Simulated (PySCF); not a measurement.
**AlH2Cl (SMILES [H][Al]([H])[Cl]) at BCCD(T)/STO-3G**

What is the energy change on altering one bond length of AlH2Cl at BCCD(T)/STO-3G? 

Program for the calculation: PySCF 2.14.0.

7 further runs of the same task are left out: 7 set aside as unsound or not needed.

## (1) The structure to begin with

AlH2Cl: 4 atoms, total charge 0, spin state singlet. SMILES: `[H][Al]([H])[Cl]`. The shape comes from GFN2-xTB, which is rough for such elements, and wasn't checked as a minimum.

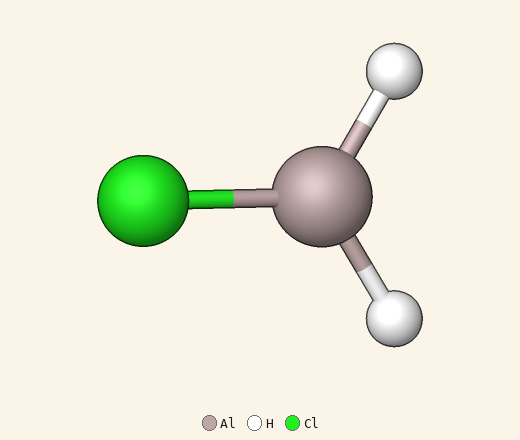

The structure, seen from a chosen angle (aluminium light grey, hydrogen white, chlorine green).

## (2) The energy at BCCD(T)/STO-3G

The input, calc.py:

```python
# AlH2Cl
from pyscf import gto, scf, cc
from pyscf.cc.bccd import bccd_kernel_

mol = gto.Mole()
mol.atom = 'Al 0.049780 0.082930 -0.002200; H 1.587020 0.109500 0.013310; H -0.651090 1.451440 -0.019500; Cl -0.985710 -1.643880 0.008400'
mol.max_memory = 1860
mol.charge = 0
mol.verbose = 3
mol.basis = 'sto-3g'
mol.build()

mf = scf.RHF(mol)
mf.conv_tol = 1e-10
mf.kernel()
if not mf.converged:
    mf = mf.newton().run(mf.mo_coeff, mf.mo_occ)

mycc = cc.CCSD(mf, frozen=10).run()
mycc = bccd_kernel_(mycc, diis=True)
e_t = mycc.ccsd_t()
e_final = mycc.e_tot + e_t
print('E = %.10f Eh' % e_final)
```

Launch:

```sh
$ OMP_NUM_THREADS=1 python calc.py
```

The program printed:

```text
converged SCF energy = -694.830607383862
E(CCSD) = -694.8765275657108  E_corr = -0.0459201818488547
BCCD loop starts.

******** <class 'pyscf.cc.ccsd.CCSD'> ********
CC2 = 0
CCSD nocc = 6, nmo = 10
frozen orbitals 10
max_cycle = 50
direct = 0
conv_tol = 1e-07
conv_tol_normt = 1e-05
diis_space = 6
diis_start_cycle = 0
diis_start_energy_diff = 1e+09
Init E_corr(CCSD) = -0.0457324530974185
cycle = 1  E_corr(CCSD) = -0.0473420820614571  dE = -0.00160962896  norm(t1,t2) = 0.0227554
cycle = 2  E_corr(CCSD) = -0.0469350223009675  dE = 0.00040705976  norm(t1,t2) = 0.00455617
cycle = 3  E_corr(CCSD) = -0.0468686720828777  dE = 6.63502181e-05  norm(t1,t2) = 0.00191431
cycle = 4  E_corr(CCSD) = -0.0468010986310539  dE = 6.75734518e-05  norm(t1,t2) = 0.000627366
cycle = 5  E_corr(CCSD) = -0.0467975587859007  dE = 3.53984515e-06  norm(t1,t2) = 0.000156087
cycle = 6  E_corr(CCSD) = -0.0467986564862592  dE = -1.09770036e-06  norm(t1,t2) = 2.87982e-05
cycle = 7  E_corr(CCSD) = -0.0467993137667832  dE = -6.57280524e-07  norm(t1,t2) = 8.39369e-06
cycle = 8  E_corr(CCSD) = -0.0467992680601393  dE = 4.57066439e-08  norm(t1,t2) = 1.5661e-06
CCSD converged
E(CCSD) = -694.8764029832048  E_corr = -0.04679926806013925
BCC iter:    0  E:    -694.876402983205  dE:    1.246e-04  |t1|:    2.812e-03

******** <class 'pyscf.cc.ccsd.CCSD'> ********
CC2 = 0
CCSD nocc = 6, nmo = 10
frozen orbitals 10
max_cycle = 50
direct = 0
conv_tol = 1e-07
conv_tol_normt = 1e-05
diis_space = 6
diis_start_cycle = 0
diis_start_energy_diff = 1e+09
Init E_corr(CCSD) = -0.0467076418713355
cycle = 1  E_corr(CCSD) = -0.0465686254395478  dE = 0.000139016432  norm(t1,t2) = 0.00241074
cycle = 2  E_corr(CCSD) = -0.0466070235300189  dE = -3.83980905e-05  norm(t1,t2) = 0.000433267
cycle = 3  E_corr(CCSD) = -0.0466171768523245  dE = -1.01533223e-05  norm(t1,t2) = 0.000139407
cycle = 4  E_corr(CCSD) = -0.0466222686503218  dE = -5.091798e-06  norm(t1,t2) = 3.17881e-05
cycle = 5  E_corr(CCSD) = -0.0466231826928569  dE = -9.14042535e-07  norm(t1,t2) = 9.51951e-06
cycle = 6  E_corr(CCSD) = -0.0466231555321118  dE = 2.71607451e-08  norm(t1,t2) = 1.88002e-06
CCSD converged
E(CCSD) = -694.8764153629343  E_corr = -0.04662315553211183
BCC iter:    1  E:    -694.876415362934  dE:   -1.238e-05  |t1|:    9.664e-05

******** <class 'pyscf.cc.ccsd.CCSD'> ********
CC2 = 0
CCSD nocc = 6, nmo = 10
frozen orbitals 10
max_cycle = 50
direct = 0
conv_tol = 1e-07
conv_tol_normt = 1e-05
diis_space = 6
diis_start_cycle = 0
diis_start_energy_diff = 1e+09
Init E_corr(CCSD) = -0.0466258046571129
cycle = 1  E_corr(CCSD) = -0.0466304900415766  dE = -4.68538446e-06  norm(t1,t2) = 7.91998e-05
cycle = 2  E_corr(CCSD) = -0.046629303573851  dE = 1.18646773e-06  norm(t1,t2) = 1.53396e-05
cycle = 3  E_corr(CCSD) = -0.0466289321132104  dE = 3.71460641e-07  norm(t1,t2) = 5.06915e-06
cycle = 4  E_corr(CCSD) = -0.0466287430234808  dE = 1.8908973e-07  norm(t1,t2) = 1.36533e-06
cycle = 5  E_corr(CCSD) = -0.0466287018506303  dE = 4.11728505e-08  norm(t1,t2) = 5.03336e-07
CCSD converged
E(CCSD) = -694.8764149273414  E_corr = -0.04662870185063027
BCC iter:    2  E:    -694.876414927341  dE:    4.356e-07  |t1|:    3.026e-06
CCSD(T) correction = -0.000782730722687649
E = -694.8771976581 Eh
```

It took 1.3 s on 1 thread of Arm Neoverse N1, shared host; peak memory 0.1 GiB.

## (3) The distorted shape

The input, job.py:

```python
from pyscf import gto, scf, cc
from pyscf.cc.bccd import bccd_kernel_

mol = gto.M(
    atom='''
Al    -1.794903     0.051046    -0.020812
H      1.587020     0.109500     0.013310
H     -2.495773     1.419556    -0.038112
Cl    -2.830393    -1.675764    -0.010212
''',
    basis='sto-3g',
    max_memory=1860,
    verbose=3,
)

calc0 = scf.RHF(mol)
calc0.conv_tol = 1e-10
calc0.kernel()
if not calc0.converged:
    calc0 = calc0.newton().run(calc0.mo_coeff, calc0.mo_occ)

mycc = cc.CCSD(calc0, frozen=10).run()
mycc = bccd_kernel_(mycc, diis=True)
e_t = mycc.ccsd_t()
e_final = mycc.e_tot + e_t
print('Final energy', e_final)
```

Launch:

```sh
$ OMP_NUM_THREADS=1 python job.py
```

The program printed:

```text
converged SCF energy = -694.500072292721
E(CCSD) = -694.6908684456004  E_corr = -0.190796152879522
BCCD loop starts.

******** <class 'pyscf.cc.ccsd.CCSD'> ********
CC2 = 0
CCSD nocc = 6, nmo = 10
frozen orbitals 10
max_cycle = 50
direct = 0
conv_tol = 1e-07
conv_tol_normt = 1e-05
diis_space = 6
diis_start_cycle = 0
diis_start_energy_diff = 1e+09
Init E_corr(CCSD) = -0.141608981435761
cycle = 1  E_corr(CCSD) = -0.265939986201943  dE = -0.124331005  norm(t1,t2) = 0.810583
cycle = 2  E_corr(CCSD) = 0.0251200784782062  dE = 0.291060065  norm(t1,t2) = 1.17728
cycle = 3  E_corr(CCSD) = -0.148560020293757  dE = -0.173680099  norm(t1,t2) = 1.00344
cycle = 4  E_corr(CCSD) = -0.180899314347466  dE = -0.0323392941  norm(t1,t2) = 0.491177
cycle = 5  E_corr(CCSD) = -0.190664631946893  dE = -0.0097653176  norm(t1,t2) = 0.327031
cycle = 6  E_corr(CCSD) = -0.213188864662805  dE = -0.0225242327  norm(t1,t2) = 0.277348
cycle = 7  E_corr(CCSD) = -0.227257081131722  dE = -0.0140682165  norm(t1,t2) = 0.149184
cycle = 8  E_corr(CCSD) = -0.236394873953478  dE = -0.00913779282  norm(t1,t2) = 0.0569161
cycle = 9  E_corr(CCSD) = -0.234796325022928  dE = 0.00159854893  norm(t1,t2) = 0.00845853
cycle = 10  E_corr(CCSD) = -0.235545850483346  dE = -0.00074952546  norm(t1,t2) = 0.00240536
cycle = 11  E_corr(CCSD) = -0.235114820162642  dE = 0.000431030321  norm(t1,t2) = 0.00213206
cycle = 12  E_corr(CCSD) = -0.235220131005155  dE = -0.000105310843  norm(t1,t2) = 0.000508528
cycle = 13  E_corr(CCSD) = -0.235198083087992  dE = 2.20479172e-05  norm(t1,t2) = 0.000132493
cycle = 14  E_corr(CCSD) = -0.235198382135147  dE = -2.99047155e-07  norm(t1,t2) = 8.90028e-06
cycle = 15  E_corr(CCSD) = -0.235198319202414  dE = 6.29327325e-08  norm(t1,t2) = 3.89506e-06
CCSD converged
E(CCSD) = -694.6907792612233  E_corr = -0.2351983192024144
BCC iter:    0  E:    -694.690779261223  dE:    8.918e-05  |t1|:    1.799e-01

******** <class 'pyscf.cc.ccsd.CCSD'> ********
CC2 = 0
CCSD nocc = 6, nmo = 10
frozen orbitals 10
max_cycle = 50
direct = 0
conv_tol = 1e-07
conv_tol_normt = 1e-05
diis_space = 6
diis_start_cycle = 0
diis_start_energy_diff = 1e+09
Init E_corr(CCSD) = -0.219465247984417
cycle = 1  E_corr(CCSD) = -0.150052251906388  dE = 0.0694129961  norm(t1,t2) = 0.383904
cycle = 2  E_corr(CCSD) = -0.227493420315074  dE = -0.0774411684  norm(t1,t2) = 0.412614
cycle = 3  E_corr(CCSD) = -0.194112613421918  dE = 0.0333808069  norm(t1,t2) = 0.460558
cycle = 4  E_corr(CCSD) = -0.194681095326126  dE = -0.000568481904  norm(t1,t2) = 0.0504153
cycle = 5  E_corr(CCSD) = -0.201787145689357  dE = -0.00710605036  norm(t1,t2) = 0.0475962
cycle = 6  E_corr(CCSD) = -0.204385181658226  dE = -0.00259803597  norm(t1,t2) = 0.0117854
cycle = 7  E_corr(CCSD) = -0.203983999124844  dE = 0.000401182533  norm(t1,t2) = 0.00141699
cycle = 8  E_corr(CCSD) = -0.204122427562044  dE = -0.000138428437  norm(t1,t2) = 0.000686682
cycle = 9  E_corr(CCSD) = -0.20412573324562  dE = -3.30568358e-06  norm(t1,t2) = 3.58297e-05
cycle = 10  E_corr(CCSD) = -0.204123107170958  dE = 2.62607466e-06  norm(t1,t2) = 2.22861e-05
cycle = 11  E_corr(CCSD) = -0.204123150419417  dE = -4.32484591e-08  norm(t1,t2) = 4.3802e-06
CCSD converged
E(CCSD) = -694.6907804288257  E_corr = -0.2041231504194175
BCC iter:    1  E:    -694.690780428826  dE:   -1.168e-06  |t1|:    5.622e-04

******** <class 'pyscf.cc.ccsd.CCSD'> ********
CC2 = 0
CCSD nocc = 6, nmo = 10
frozen orbitals 10
max_cycle = 50
direct = 0
conv_tol = 1e-07
conv_tol_normt = 1e-05
diis_space = 6
diis_start_cycle = 0
diis_start_energy_diff = 1e+09
Init E_corr(CCSD) = -0.204135319466389
cycle = 1  E_corr(CCSD) = -0.204259224628878  dE = -0.000123905162  norm(t1,t2) = 0.000798076
cycle = 2  E_corr(CCSD) = -0.204101379792129  dE = 0.000157844837  norm(t1,t2) = 0.000780186
cycle = 3  E_corr(CCSD) = -0.204181441052483  dE = -8.00612604e-05  norm(t1,t2) = 0.000904525
cycle = 4  E_corr(CCSD) = -0.204180600789456  dE = 8.40263027e-07  norm(t1,t2) = 2.77474e-05
cycle = 5  E_corr(CCSD) = -0.204179859823576  dE = 7.40965881e-07  norm(t1,t2) = 1.15953e-05
cycle = 6  E_corr(CCSD) = -0.204179997472617  dE = -1.37649041e-07  norm(t1,t2) = 2.62565e-06
cycle = 7  E_corr(CCSD) = -0.20418002185641  dE = -2.43837936e-08  norm(t1,t2) = 1.09789e-06
CCSD converged
E(CCSD) = -694.6907787469452  E_corr = -0.2041800218564102
BCC iter:    2  E:    -694.690778746945  dE:    1.682e-06  |t1|:    4.206e-05

******** <class 'pyscf.cc.ccsd.CCSD'> ********
CC2 = 0
CCSD nocc = 6, nmo = 10
frozen orbitals 10
max_cycle = 50
direct = 0
conv_tol = 1e-07
conv_tol_normt = 1e-05
diis_space = 6
diis_start_cycle = 0
diis_start_energy_diff = 1e+09
Init E_corr(CCSD) = -0.204179713542654
cycle = 1  E_corr(CCSD) = -0.204181109891608  dE = -1.39634895e-06  norm(t1,t2) = 4.45874e-05
cycle = 2  E_corr(CCSD) = -0.204178391083386  dE = 2.71880822e-06  norm(t1,t2) = 2.02568e-05
cycle = 3  E_corr(CCSD) = -0.20418021166258  dE = -1.82057919e-06  norm(t1,t2) = 2.19991e-05
cycle = 4  E_corr(CCSD) = -0.204180014738691  dE = 1.96923889e-07  norm(t1,t2) = 2.30091e-06
cycle = 5  E_corr(CCSD) = -0.204180032573622  dE = -1.78349314e-08  norm(t1,t2) = 7.68326e-07
CCSD converged
E(CCSD) = -694.6907789757852  E_corr = -0.2041800325736224
BCC iter:    3  E:    -694.690778975785  dE:   -2.288e-07  |t1|:    3.358e-06
CCSD(T) correction = -0.00618287897028381
Final energy -694.6969618547557
```

Run time: 1.4 s. Hardware: 1 thread of Arm Neoverse N1, shared host; peak memory 0.1 GiB.

## (4) Summary of results

At BCCD(T)/STO-3G, 10 core orbitals frozen:

| quantity | value |
| --- | --- |
| first shape: total energy | -694.87720 Eh |
| first shape: correlation energy (10 core orbitals frozen) | -46.6 mEh |
| first shape: (T) correction | -0.78 mEh |
| distorted shape: total energy | -694.69696 Eh |
| distorted shape: correlation energy (10 core orbitals frozen) | -196.9 mEh |
| distorted shape: (T) correction | -6.18 mEh |
| energy change with the Al1–H2 bond stretched from 1.538 to 3.383 Å | 4.904 eV |

What this shows: With the Al1–H2 bond stretched from 1.538 to 3.383 Å the energy rises by 4.90 eV (113 kcal/mol). The first shape isn't relaxed at this level, so the change isn't measured from a minimum. The minimal basis adds a large error of its own. The triples (first shape) make up 1.7 % of the correlation energy. The triples (distorted shape) make up 3.1 % of the correlation energy.
